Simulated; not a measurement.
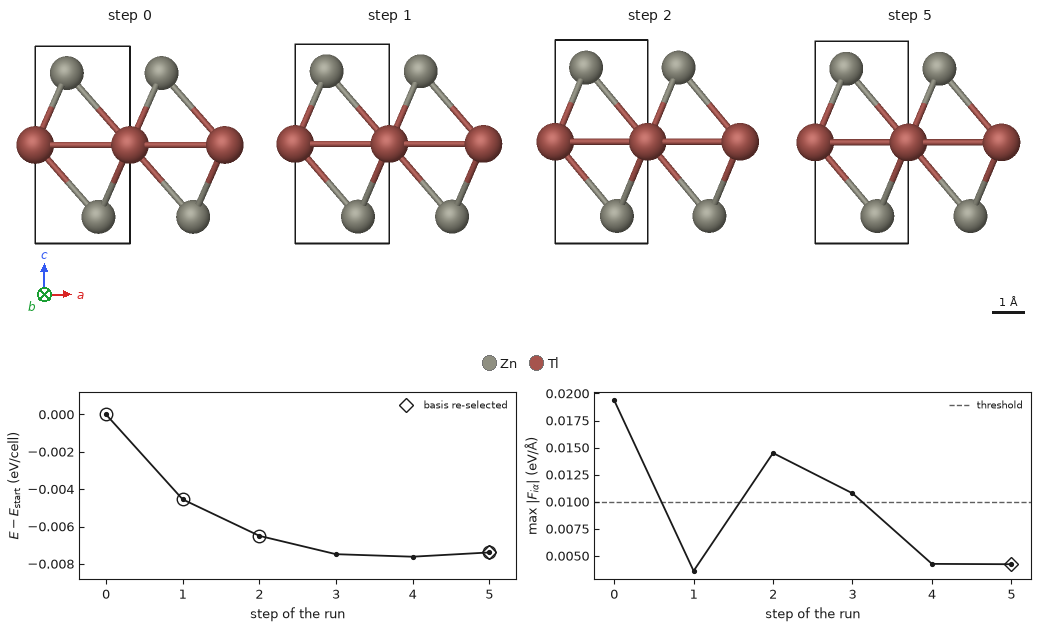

Frames of a relaxation of crystalline TlZn2 (a generated structure, set up in P-3m1), marked on the history of the run. The picture is a ball-and-stick view of the cell of the calculation, repeated 2 × 1 × 1 with one cell outlined, seen along the b axis.

Level of theory: DFT PBE, scalar-relativistic, plane waves, PAW. (plane-wave cutoff 420 eV; k-point mesh 18 × 18 × 8; occupations gaussian; smearing width 0.1 eV; no spin polarisation; cell and atoms relaxed; force threshold 0.01 eV/Å; at most 80 steps)

### What happens along the run?

The energy falls by 7.4 meV per cell of the calculation in 4 accepted moves (5 points after the start). The largest force component goes from 0.019 to 0.0042 eV/Å. The pressure goes from 0.01 to −0.01 GPa. The SCF was repeated once at an unchanged geometry on a basis and grid sized afresh for the cell, which shifted the energy by 0.2 meV per cell of the calculation at most. The atoms keep their places relative to the cell (all moves are under 0.005 Å). Cell: a = b 3.470 → 3.410 Å (−1.7 %), c 6.250 → 6.413 Å (+2.6 %). Volume −0.9 %. Near-neighbour distances that change, for instance: Tl–Tl 3.470 → 3.410 Å, Tl–Zn 3.035 → 3.055 Å, Zn–Zn 2.621 → 2.628 Å. The space group stays P-3m1 (No. 164). Cost: 4.6 min on 1 thread of Intel(R) Xeon(R) Processor @ 2.50GHz (Skylake/Cascade Lake), with other jobs on the host, peak memory 0.62 GiB. Energy changes below include the shifts from bases selected anew. From step 0 to 1: volume −0.3 %, energy −4.5 meV per cell of the calculation. From step 1 to 2: volume −1.3 %, energy −2.0 meV per cell of the calculation. From step 2 to 5: volume +0.7 %, energy −0.9 meV per cell of the calculation.

```tsv
step	E − E(0), meV/atom	largest force component, eV/Å	pressure, GPa	volume, Å³/atom	note
0	0.00	0.0194	0.01	21.721	
1	-1.52	0.0036	0.01	21.650	
2	-2.17	0.0145	0.21	21.374	
3	-2.49	0.0108	-0.04	21.581	
4	-2.54	0.0043	0.00	21.534	
5	-2.46	0.0042	-0.01	21.534	same geometry, new basis
```
